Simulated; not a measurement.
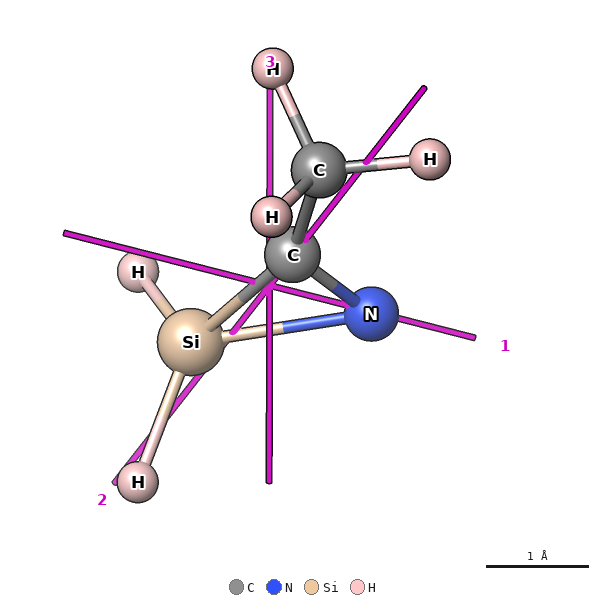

The three principal axes of inertia are drawn and numbered. Distant atoms are faded towards the background colour. The geometry was computed by an optimisation with PBE-D4/def2-SVP. No frequency run is at hand to confirm it as a minimum. Masses are those of the most abundant isotopes; constants are for the rigid equilibrium geometry.

Which line is the a axis (least moment of inertia), which b and which c?

a is line 2, b is line 1, c is line 3; the moments are 29.4, 124, 144 u Å².

Classify the rotor and give the rotational constants (cm⁻¹).

An asymmetric top (Cs): A = 0.573, B = 0.135, C = 0.117 cm⁻¹. Ray's parameter κ is −0.92, close to the prolate limit.

The run behind this (9 atoms in its input) needed 12 s (wall time) on 2 threads of Arm Neoverse V2. The host was shared, and the program was a development build.
